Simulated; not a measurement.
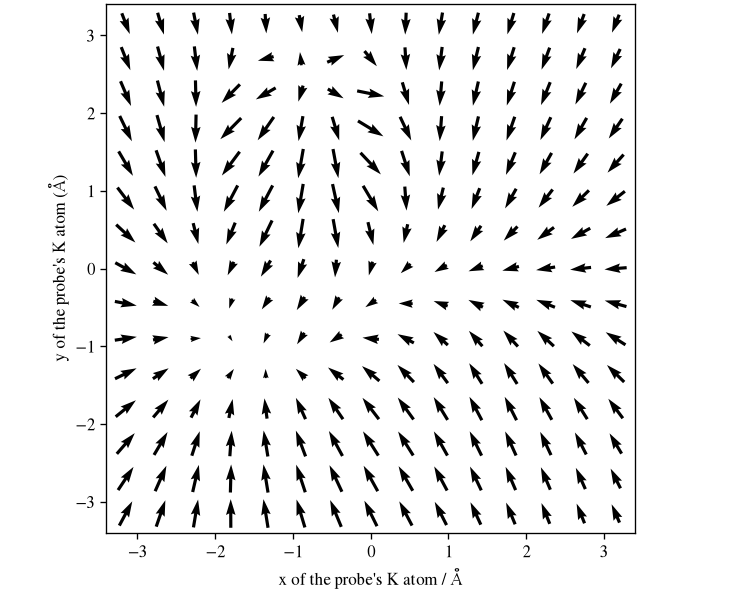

C₃H₄ClF (SMILES CC(Cl)=CF) with the probe K+. The probe is moved over a plane parallel to the molecule's main plane, 3.59 Å above it. The first coordinate is: x of the probe's K atom; the second: y of the probe's K atom. Nothing is relaxed (molecule and probe rigid). The grid has 15 × 15 points. Theory: RKS PBE0-D4/def2-SVP.

Drawn: arrows along the force (downhill), their lengths compressed.

The arrows alone are given. Where is the energy lowest?

Answer. The arrows converge at about x of the probe's K atom = −1.41 Å, y of the probe's K atom = −1.18 Å (read from the interpolated surface).

The energy map of the same scan:

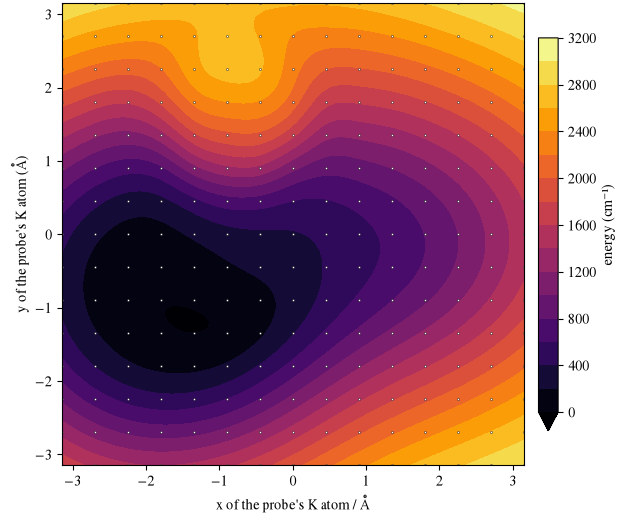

Energies are in cm⁻¹, from the lowest grid point; between grid points the surface is interpolated.

Run time: the run behind this (10 atoms in its input) took 49 min of wall time on one thread of Arm Neoverse N1. The host was shared, and the program was a development build.
